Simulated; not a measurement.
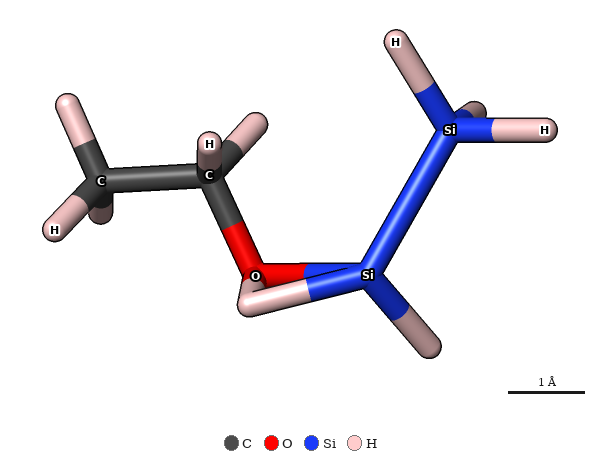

Fig. 1: The input geometry (stick view, seen at a tilt). Bond lengths as drawn: C–C 1.54 Å, C–H 1.10 to 1.12 Å, C–O 1.48 Å, H–O 1.25 Å, H–Si 1.45 to 1.63 Å, O–Si 1.93 Å and Si–Si 2.27 Å.

## Run report: C$_{2}$H$_{10}$OSi$_{2}$, molecular dynamics (part 1 of 4)

- system: C$_{2}$H$_{10}$OSi$_{2}$
- method: RKS LDA/STO-3G

It belongs to a series of runs on one base structure; here: dynamics from the highest image of the converged band.

## The input
```yaml
crystal:
  periodic: [false, false, false]
  atoms:
    - { symbol: C, position_ang: [-2.171813, -0.736367, -0.944269] }
    - { symbol: C, position_ang: [-0.86573, -0.3317, -0.238504] }
    - { symbol: O, position_ang: [0.188304, -0.076989, -1.23895] }
    - { symbol: Si, position_ang: [1.902679, -0.197206, -0.357383] }
    - { symbol: Si, position_ang: [1.65588, 0.955131, 1.577062] }
    - { symbol: H, position_ang: [-2.033143, -1.67347, -1.506499] }
    - { symbol: H, position_ang: [-2.966692, -0.888411, -0.196247] }
    - { symbol: H, position_ang: [-2.491041, 0.051833, -1.644143] }
    - { symbol: H, position_ang: [-0.543753, -1.130044, 0.471437] }
    - { symbol: H, position_ang: [-1.012166, 0.600393, 0.354414] }
    - { symbol: H, position_ang: [0.881585, -1.122538, -1.225376] }
    - { symbol: H, position_ang: [2.563417, 0.818063, -1.193259] }
    - { symbol: H, position_ang: [1.111445, 2.294028, 1.42014] }
    - { symbol: H, position_ang: [0.80731, 0.277597, 2.539395] }
    - { symbol: H, position_ang: [2.951718, 1.108981, 2.211384] }
basis:
  gaussian: { orbitals: STO-3G }
hamiltonian:
  xc: lda
md:
  timestep: 0.5
  n_steps: 200
  ensemble: nve
  temperature: 100.0
  initial_velocities: maxwell_boltzmann
  seed: 7684
```

Launched with:
```bash
dft run input.yaml --threads 1 --pin off --max-ram 2048MiB --backend cpu --events-out ev --progress --plain --runs-dir out
```

## Log
```
Engine: dft, aarch64-unknown-linux-gnu
Functional definition: SPW92
  exchange = slater_x
  correlation = pw_c
608 factors; integrals over basis functions are off by at most 1.6e-5 eV
mean field evaluation 1: about -19697.5877 eV, gradient 1.8e1 eV
mean field evaluation 2: about -19697.3246 eV, gradient 2.1e1 eV
mean field evaluation 4: about -19698.6431 eV, gradient 2.4e0 eV
mean field evaluation 8: about -19698.5373 eV, gradient 8.3e-2 eV
mean field -19698.53735397 eV, -723.9078956101 hartree, gradient 3.6e-5 eV, S^2 0.000000; 0 other end points of the search recorded, 0 dependent functions left out
the calculation of the forces begins
reference -19698.53737953 eV, -723.9078965497 hartree; 29, 29 occupied and 14, 14 virtual orbitals, 608 factors
md step     0: t =     0.00 fs  T =   100.0 K  F+E_penalty+E_count = -19698.53735397 eV  E_kin = 0.168038 eV  conserved = -19698.36931597 eV  (23 SCF iters)
these checks for a lower state are left out or cut short: starts, cluster_reference, orbital_swaps, neighbouring_geometries, increment
608 factors; integrals over basis functions are off by at most 1.6e-5 eV
mean field evaluation 16: about -19698.6591 eV, gradient 4.0e-1 eV
mean field -19698.53297846 eV, -723.9077348132 hartree, gradient 1.2e-5 eV, S^2 0.000000; 0 other end points of the search recorded, 0 dependent functions left out
the calculation of the forces begins
reference -19698.53300402 eV, -723.9077357527 hartree; 29, 29 occupied and 14, 14 virtual orbitals, 608 factors
md step     1: t =     0.50 fs  T =    97.4 K  F+E_penalty+E_count = -19698.53297846 eV  E_kin = 0.163745 eV  conserved = -19698.36923381 eV  (21 SCF iters)
[... from here on the SCF iterations and repeated set-up lines of each step are left out, up to the last step ...]
md step     2: t =     1.00 fs  T =    90.4 K  F+E_penalty+E_count = -19698.52098621 eV  E_kin = 0.151958 eV  conserved = -19698.36902837 eV  (21 SCF iters)
md step     3: t =     1.50 fs  T =    80.8 K  F+E_penalty+E_count = -19698.50457481 eV  E_kin = 0.135808 eV  conserved = -19698.36876682 eV  (21 SCF iters)
md step     4: t =     2.00 fs  T =    71.0 K  F+E_penalty+E_count = -19698.48782621 eV  E_kin = 0.119294 eV  conserved = -19698.36853189 eV  (21 SCF iters)
md step     5: t =     2.50 fs  T =    63.1 K  F+E_penalty+E_count = -19698.47442369 eV  E_kin = 0.106033 eV  conserved = -19698.36839116 eV  (21 SCF iters)
md step     6: t =     3.00 fs  T =    58.4 K  F+E_penalty+E_count = -19698.46658603 eV  E_kin = 0.098210 eV  conserved = -19698.36837648 eV  (21 SCF iters)
md step     7: t =     3.50 fs  T =    57.2 K  F+E_penalty+E_count = -19698.46456276 eV  E_kin = 0.096088 eV  conserved = -19698.36847516 eV  (22 SCF iters)
md step     8: t =     4.00 fs  T =    58.4 K  F+E_penalty+E_count = -19698.46682606 eV  E_kin = 0.098188 eV  conserved = -19698.36863842 eV  (22 SCF iters)
md step     9: t =     4.50 fs  T =    60.7 K  F+E_penalty+E_count = -19698.47083152 eV  E_kin = 0.102030 eV  conserved = -19698.36880112 eV  (21 SCF iters)
md step    10: t =     5.00 fs  T =    62.6 K  F+E_penalty+E_count = -19698.47403638 eV  E_kin = 0.105130 eV  conserved = -19698.36890613 eV  (20 SCF iters)
md step    11: t =     5.50 fs  T =    63.0 K  F+E_penalty+E_count = -19698.47480545 eV  E_kin = 0.105884 eV  conserved = -19698.36892129 eV  (20 SCF iters)
md step    12: t =     6.00 fs  T =    61.9 K  F+E_penalty+E_count = -19698.47291381 eV  E_kin = 0.104064 eV  conserved = -19698.36885008 eV  (20 SCF iters)
md step    13: t =     6.50 fs  T =    60.0 K  F+E_penalty+E_count = -19698.46948990 eV  E_kin = 0.100761 eV  conserved = -19698.36872916 eV  (20 SCF iters)
md step    14: t =     7.00 fs  T =    58.2 K  F+E_penalty+E_count = -19698.46643599 eV  E_kin = 0.097821 eV  conserved = -19698.36861464 eV  (21 SCF iters)
md step    15: t =     7.50 fs  T =    57.7 K  F+E_penalty+E_count = -19698.46555470 eV  E_kin = 0.096997 eV  conserved = -19698.36855753 eV  (21 SCF iters)
md step    16: t =     8.00 fs  T =    59.0 K  F+E_penalty+E_count = -19698.46775515 eV  E_kin = 0.099174 eV  conserved = -19698.36858113 eV  (20 SCF iters)
md step    17: t =     8.50 fs  T =    61.9 K  F+E_penalty+E_count = -19698.47269127 eV  E_kin = 0.104020 eV  conserved = -19698.36867080 eV  (20 SCF iters)
md step    18: t =     9.00 fs  T =    65.6 K  F+E_penalty+E_count = -19698.47898276 eV  E_kin = 0.110199 eV  conserved = -19698.36878369 eV  (21 SCF iters)
md step    19: t =     9.50 fs  T =    69.0 K  F+E_penalty+E_count = -19698.48487515 eV  E_kin = 0.116004 eV  conserved = -19698.36887072 eV  (21 SCF iters)
md step    20: t =    10.00 fs  T =    71.5 K  F+E_penalty+E_count = -19698.48900048 eV  E_kin = 0.120101 eV  conserved = -19698.36889926 eV  (21 SCF iters)
md step    21: t =    10.50 fs  T =    72.6 K  F+E_penalty+E_count = -19698.49089368 eV  E_kin = 0.122029 eV  conserved = -19698.36886439 eV  (24 SCF iters)
md step    22: t =    11.00 fs  T =    72.8 K  F+E_penalty+E_count = -19698.49107587 eV  E_kin = 0.122287 eV  conserved = -19698.36878849 eV  (21 SCF iters)
md step    23: t =    11.50 fs  T =    72.6 K  F+E_penalty+E_count = -19698.49071012 eV  E_kin = 0.122000 eV  conserved = -19698.36871011 eV  (21 SCF iters)
md step    24: t =    12.00 fs  T =    72.8 K  F+E_penalty+E_count = -19698.49099969 eV  E_kin = 0.122332 eV  conserved = -19698.36866785 eV  (21 SCF iters)
md step    25: t =    12.50 fs  T =    73.7 K  F+E_penalty+E_count = -19698.49258686 eV  E_kin = 0.123903 eV  conserved = -19698.36868366 eV  (21 SCF iters)
md step    26: t =    13.00 fs  T =    75.3 K  F+E_penalty+E_count = -19698.49521065 eV  E_kin = 0.126458 eV  conserved = -19698.36875304 eV  (22 SCF iters)
md step    27: t =    13.50 fs  T =    76.7 K  F+E_penalty+E_count = -19698.49777701 eV  E_kin = 0.128931 eV  conserved = -19698.36884643 eV  (21 SCF iters)
md step    28: t =    14.00 fs  T =    77.3 K  F+E_penalty+E_count = -19698.49882160 eV  E_kin = 0.129901 eV  conserved = -19698.36892106 eV  (21 SCF iters)
md step    29: t =    14.50 fs  T =    76.3 K  F+E_penalty+E_count = -19698.49718037 eV  E_kin = 0.128243 eV  conserved = -19698.36893781 eV  (21 SCF iters)
md step    30: t =    15.00 fs  T =    73.6 K  F+E_penalty+E_count = -19698.49260252 eV  E_kin = 0.123726 eV  conserved = -19698.36887683 eV  (21 SCF iters)
md step    31: t =    15.50 fs  T =    69.8 K  F+E_penalty+E_count = -19698.48606279 eV  E_kin = 0.117317 eV  conserved = -19698.36874586 eV  (21 SCF iters)
md step    32: t =    16.00 fs  T =    66.1 K  F+E_penalty+E_count = -19698.47963181 eV  E_kin = 0.111052 eV  conserved = -19698.36857976 eV  (21 SCF iters)
md step    33: t =    16.50 fs  T =    64.0 K  F+E_penalty+E_count = -19698.47590354 eV  E_kin = 0.107466 eV  conserved = -19698.36843721 eV  (21 SCF iters)
md step    34: t =    17.00 fs  T =    64.7 K  F+E_penalty+E_count = -19698.47710473 eV  E_kin = 0.108730 eV  conserved = -19698.36837437 eV  (21 SCF iters)
md step    35: t =    17.50 fs  T =    68.9 K  F+E_penalty+E_count = -19698.48420419 eV  E_kin = 0.115778 eV  conserved = -19698.36842669 eV  (21 SCF iters)
md step    36: t =    18.00 fs  T =    76.0 K  F+E_penalty+E_count = -19698.49636882 eV  E_kin = 0.127780 eV  conserved = -19698.36858871 eV  (21 SCF iters)
md step    37: t =    18.50 fs  T =    84.7 K  F+E_penalty+E_count = -19698.51105843 eV  E_kin = 0.142246 eV  conserved = -19698.36881196 eV  (21 SCF iters)
md step    38: t =    19.00 fs  T =    92.7 K  F+E_penalty+E_count = -19698.52478658 eV  E_kin = 0.155765 eV  conserved = -19698.36902186 eV  (21 SCF iters)
md step    39: t =    19.50 fs  T =    98.3 K  F+E_penalty+E_count = -19698.53427763 eV  E_kin = 0.165130 eV  conserved = -19698.36914808 eV  (21 SCF iters)
md step    40: t =    20.00 fs  T =   100.2 K  F+E_penalty+E_count = -19698.53756666 eV  E_kin = 0.168417 eV  conserved = -19698.36914991 eV  (27 SCF iters)
md step    41: t =    20.50 fs  T =    98.6 K  F+E_penalty+E_count = -19698.53463533 eV  E_kin = 0.165605 eV  conserved = -19698.36903067 eV  (27 SCF iters)
md step    42: t =    21.00 fs  T =    94.3 K  F+E_penalty+E_count = -19698.52736815 eV  E_kin = 0.158535 eV  conserved = -19698.36883343 eV  (27 SCF iters)
md step    43: t =    21.50 fs  T =    89.4 K  F+E_penalty+E_count = -19698.51887619 eV  E_kin = 0.150251 eV  conserved = -19698.36862559 eV  (24 SCF iters)
md step    44: t =    22.00 fs  T =    85.7 K  F+E_penalty+E_count = -19698.51244070 eV  E_kin = 0.143966 eV  conserved = -19698.36847453 eV  (27 SCF iters)
md step    45: t =    22.50 fs  T =    84.5 K  F+E_penalty+E_count = -19698.51045385 eV  E_kin = 0.142029 eV  conserved = -19698.36842471 eV  (27 SCF iters)
md step    46: t =    23.00 fs  T =    86.4 K  F+E_penalty+E_count = -19698.51372001 eV  E_kin = 0.145237 eV  conserved = -19698.36848328 eV  (21 SCF iters)
md step    47: t =    23.50 fs  T =    90.9 K  F+E_penalty+E_count = -19698.52133884 eV  E_kin = 0.152718 eV  conserved = -19698.36862086 eV  (27 SCF iters)
md step    48: t =    24.00 fs  T =    96.6 K  F+E_penalty+E_count = -19698.53116618 eV  E_kin = 0.162382 eV  conserved = -19698.36878450 eV  (27 SCF iters)
md step    49: t =    24.50 fs  T =   102.2 K  F+E_penalty+E_count = -19698.54064906 eV  E_kin = 0.171733 eV  conserved = -19698.36891610 eV  (27 SCF iters)
md step    50: t =    25.00 fs  T =   106.4 K  F+E_penalty+E_count = -19698.54773473 eV  E_kin = 0.178762 eV  conserved = -19698.36897288 eV  (27 SCF iters)
md step    51: t =    25.50 fs  T =   108.7 K  F+E_penalty+E_count = -19698.55155173 eV  E_kin = 0.182613 eV  conserved = -19698.36893869 eV  (27 SCF iters)
md step    52: t =    26.00 fs  T =   109.4 K  F+E_penalty+E_count = -19698.55265717 eV  E_kin = 0.183826 eV  conserved = -19698.36883102 eV  (27 SCF iters)
md step    53: t =    26.50 fs  T =   109.5 K  F+E_penalty+E_count = -19698.55275835 eV  E_kin = 0.184063 eV  conserved = -19698.36869552 eV  (27 SCF iters)
md step    54: t =    27.00 fs  T =   110.3 K  F+E_penalty+E_count = -19698.55399651 eV  E_kin = 0.185407 eV  conserved = -19698.36858914 eV  (27 SCF iters)
md step    55: t =    27.50 fs  T =   112.8 K  F+E_penalty+E_count = -19698.55806380 eV  E_kin = 0.189509 eV  conserved = -19698.36855465 eV  (27 SCF iters)
md step    56: t =    28.00 fs  T =   117.2 K  F+E_penalty+E_count = -19698.56553664 eV  E_kin = 0.196935 eV  conserved = -19698.36860200 eV  (27 SCF iters)
md step    57: t =    28.50 fs  T =   123.2 K  F+E_penalty+E_count = -19698.57572071 eV  E_kin = 0.207015 eV  conserved = -19698.36870525 eV  (27 SCF iters)
md step    58: t =    29.00 fs  T =   129.9 K  F+E_penalty+E_count = -19698.58704754 eV  E_kin = 0.218230 eV  conserved = -19698.36881726 eV  (27 SCF iters)
md step    59: t =    29.50 fs  T =   136.2 K  F+E_penalty+E_count = -19698.59778563 eV  E_kin = 0.228889 eV  conserved = -19698.36889660 eV  (27 SCF iters)
md step    60: t =    30.00 fs  T =   141.5 K  F+E_penalty+E_count = -19698.60669472 eV  E_kin = 0.237773 eV  conserved = -19698.36892160 eV  (27 SCF iters)
md step    61: t =    30.50 fs  T =   145.5 K  F+E_penalty+E_count = -19698.61336389 eV  E_kin = 0.244466 eV  conserved = -19698.36889756 eV  (24 SCF iters)
md step    62: t =    31.00 fs  T =   148.4 K  F+E_penalty+E_count = -19698.61814841 eV  E_kin = 0.249302 eV  conserved = -19698.36884680 eV  (27 SCF iters)
md step    63: t =    31.50 fs  T =   150.6 K  F+E_penalty+E_count = -19698.62182345 eV  E_kin = 0.253026 eV  conserved = -19698.36879728 eV  (27 SCF iters)
md step    64: t =    32.00 fs  T =   152.6 K  F+E_penalty+E_count = -19698.62514507 eV  E_kin = 0.256375 eV  conserved = -19698.36877041 eV  (27 SCF iters)
md step    65: t =    32.50 fs  T =   154.6 K  F+E_penalty+E_count = -19698.62850703 eV  E_kin = 0.259731 eV  conserved = -19698.36877609 eV  (27 SCF iters)
md step    66: t =    33.00 fs  T =   156.5 K  F+E_penalty+E_count = -19698.63179172 eV  E_kin = 0.262981 eV  conserved = -19698.36881064 eV  (27 SCF iters)
md step    67: t =    33.50 fs  T =   158.0 K  F+E_penalty+E_count = -19698.63443100 eV  E_kin = 0.265570 eV  conserved = -19698.36886088 eV  (26 SCF iters)
md step    68: t =    34.00 fs  T =   158.7 K  F+E_penalty+E_count = -19698.63562937 eV  E_kin = 0.266722 eV  conserved = -19698.36890696 eV  (27 SCF iters)
md step    69: t =    34.50 fs  T =   158.2 K  F+E_penalty+E_count = -19698.63469726 eV  E_kin = 0.265772 eV  conserved = -19698.36892497 eV  (27 SCF iters)
md step    70: t =    35.00 fs  T =   156.2 K  F+E_penalty+E_count = -19698.63143088 eV  E_kin = 0.262534 eV  conserved = -19698.36889644 eV  (27 SCF iters)
md step    71: t =    35.50 fs  T =   153.3 K  F+E_penalty+E_count = -19698.62640456 eV  E_kin = 0.257587 eV  conserved = -19698.36881708 eV  (27 SCF iters)
md step    72: t =    36.00 fs  T =   150.1 K  F+E_penalty+E_count = -19698.62100524 eV  E_kin = 0.252297 eV  conserved = -19698.36870831 eV  (27 SCF iters)
md step    73: t =    36.50 fs  T =   147.9 K  F+E_penalty+E_count = -19698.61707084 eV  E_kin = 0.248457 eV  conserved = -19698.36861366 eV  (27 SCF iters)
md step    74: t =    37.00 fs  T =   147.4 K  F+E_penalty+E_count = -19698.61619673 eV  E_kin = 0.247617 eV  conserved = -19698.36858002 eV  (27 SCF iters)
md step    75: t =    37.50 fs  T =   149.0 K  F+E_penalty+E_count = -19698.61900212 eV  E_kin = 0.250370 eV  conserved = -19698.36863237 eV  (27 SCF iters)
md step    76: t =    38.00 fs  T =   152.3 K  F+E_penalty+E_count = -19698.62473892 eV  E_kin = 0.255980 eV  conserved = -19698.36875886 eV  (27 SCF iters)
md step    77: t =    38.50 fs  T =   156.2 K  F+E_penalty+E_count = -19698.63147095 eV  E_kin = 0.262557 eV  conserved = -19698.36891407 eV  (26 SCF iters)
md step    78: t =    39.00 fs  T =   159.3 K  F+E_penalty+E_count = -19698.63675808 eV  E_kin = 0.267715 eV  conserved = -19698.36904276 eV  (27 SCF iters)
md step    79: t =    39.50 fs  T =   160.3 K  F+E_penalty+E_count = -19698.63851990 eV  E_kin = 0.269418 eV  conserved = -19698.36910147 eV  (23 SCF iters)
md step    80: t =    40.00 fs  T =   158.7 K  F+E_penalty+E_count = -19698.63572698 eV  E_kin = 0.266654 eV  conserved = -19698.36907308 eV  (27 SCF iters)
md step    81: t =    40.50 fs  T =   154.6 K  F+E_penalty+E_count = -19698.62868942 eV  E_kin = 0.259721 eV  conserved = -19698.36896868 eV  (27 SCF iters)
md step    82: t =    41.00 fs  T =   148.8 K  F+E_penalty+E_count = -19698.61889726 eV  E_kin = 0.250074 eV  conserved = -19698.36882358 eV  (27 SCF iters)
md step    83: t =    41.50 fs  T =   142.7 K  F+E_penalty+E_count = -19698.60848948 eV  E_kin = 0.239805 eV  conserved = -19698.36868461 eV  (27 SCF iters)
md step    84: t =    42.00 fs  T =   137.4 K  F+E_penalty+E_count = -19698.59952173 eV  E_kin = 0.230923 eV  conserved = -19698.36859906 eV  (27 SCF iters)
md step    85: t =    42.50 fs  T =   133.7 K  F+E_penalty+E_count = -19698.59324070 eV  E_kin = 0.224644 eV  conserved = -19698.36859718 eV  (27 SCF iters)
md step    86: t =    43.00 fs  T =   131.5 K  F+E_penalty+E_count = -19698.58962276 eV  E_kin = 0.220944 eV  conserved = -19698.36867866 eV  (27 SCF iters)
md step    87: t =    43.50 fs  T =   130.1 K  F+E_penalty+E_count = -19698.58738860 eV  E_kin = 0.218580 eV  conserved = -19698.36880826 eV  (27 SCF iters)
md step    88: t =    44.00 fs  T =   128.3 K  F+E_penalty+E_count = -19698.58455362 eV  E_kin = 0.215626 eV  conserved = -19698.36892747 eV  (27 SCF iters)
md step    89: t =    44.50 fs  T =   125.2 K  F+E_penalty+E_count = -19698.57933125 eV  E_kin = 0.210353 eV  conserved = -19698.36897845 eV  (27 SCF iters)
md step    90: t =    45.00 fs  T =   120.3 K  F+E_penalty+E_count = -19698.57101348 eV  E_kin = 0.202083 eV  conserved = -19698.36893041 eV  (27 SCF iters)
md step    91: t =    45.50 fs  T =   114.0 K  F+E_penalty+E_count = -19698.56042787 eV  E_kin = 0.191632 eV  conserved = -19698.36879545 eV  (21 SCF iters)
md step    92: t =    46.00 fs  T =   107.8 K  F+E_penalty+E_count = -19698.54973970 eV  E_kin = 0.181115 eV  conserved = -19698.36862451 eV  (21 SCF iters)
md step    93: t =    46.50 fs  T =   103.1 K  F+E_penalty+E_count = -19698.54165387 eV  E_kin = 0.173167 eV  conserved = -19698.36848690 eV  (21 SCF iters)
md step    94: t =    47.00 fs  T =   101.1 K  F+E_penalty+E_count = -19698.53833738 eV  E_kin = 0.169897 eV  conserved = -19698.36844064 eV  (20 SCF iters)
md step    95: t =    47.50 fs  T =   102.4 K  F+E_penalty+E_count = -19698.54052409 eV  E_kin = 0.172018 eV  conserved = -19698.36850582 eV  (20 SCF iters)
md step    96: t =    48.00 fs  T =   106.3 K  F+E_penalty+E_count = -19698.54720043 eV  E_kin = 0.178543 eV  conserved = -19698.36865716 eV  (20 SCF iters)
md step    97: t =    48.50 fs  T =   111.4 K  F+E_penalty+E_count = -19698.55599987 eV  E_kin = 0.187164 eV  conserved = -19698.36883573 eV  (20 SCF iters)
md step    98: t =    49.00 fs  T =   116.1 K  F+E_penalty+E_count = -19698.56411940 eV  E_kin = 0.195144 eV  conserved = -19698.36897503 eV  (24 SCF iters)
md step    99: t =    49.50 fs  T =   119.2 K  F+E_penalty+E_count = -19698.56936114 eV  E_kin = 0.200334 eV  conserved = -19698.36902665 eV  (20 SCF iters)
md step   100: t =    50.00 fs  T =   120.2 K  F+E_penalty+E_count = -19698.57089310 eV  E_kin = 0.201915 eV  conserved = -19698.36897775 eV  (20 SCF iters)
md step   101: t =    50.50 fs  T =   119.4 K  F+E_penalty+E_count = -19698.56945531 eV  E_kin = 0.200600 eV  conserved = -19698.36885485 eV  (20 SCF iters)
md step   102: t =    51.00 fs  T =   118.0 K  F+E_penalty+E_count = -19698.56694399 eV  E_kin = 0.198230 eV  conserved = -19698.36871443 eV  (20 SCF iters)
md step   103: t =    51.50 fs  T =   117.2 K  F+E_penalty+E_count = -19698.56553108 eV  E_kin = 0.196912 eV  conserved = -19698.36861915 eV  (19 SCF iters)
md step   104: t =    52.00 fs  T =   117.9 K  F+E_penalty+E_count = -19698.56668789 eV  E_kin = 0.198077 eV  conserved = -19698.36861116 eV  (19 SCF iters)
md step   105: t =    52.50 fs  T =   120.1 K  F+E_penalty+E_count = -19698.57054863 eV  E_kin = 0.201861 eV  conserved = -19698.36868791 eV  (20 SCF iters)
```

The LDA/STO-3G dynamics run behind this (15 atoms in its input) took 6.3 min (wall time) on one thread of Arm Neoverse V2, with a peak memory of 0.098 GiB. The host was shared, so the time is rough. The program was a development build.
